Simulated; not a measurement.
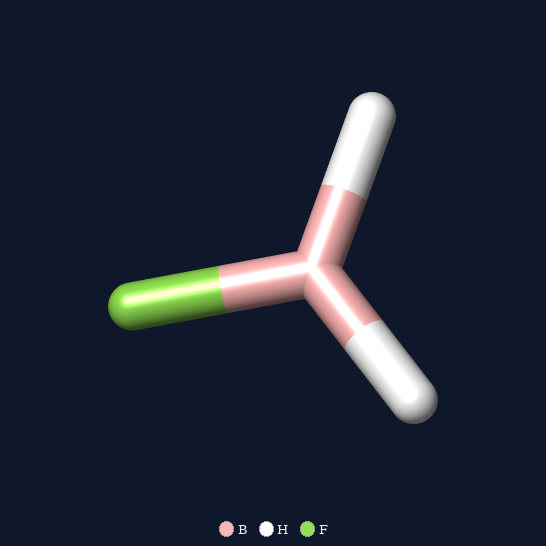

Computed geometry: PBE0-D4/def2-TZVP optimisation. Level of theory: RKS PBE0-D4/def2-TZVP.

Question: What is the harmonic zero-point energy?

Answer: 59.2 kJ/mol.

Question: What is the dipole moment?

Answer: 0.73 D.

Time and hardware: the PBE0-D4/def2-TZVP vibrational analysis behind this (4 atoms in its input) needed 1.7 s of wall time on 4 threads (processor not recorded). The program was a development build.
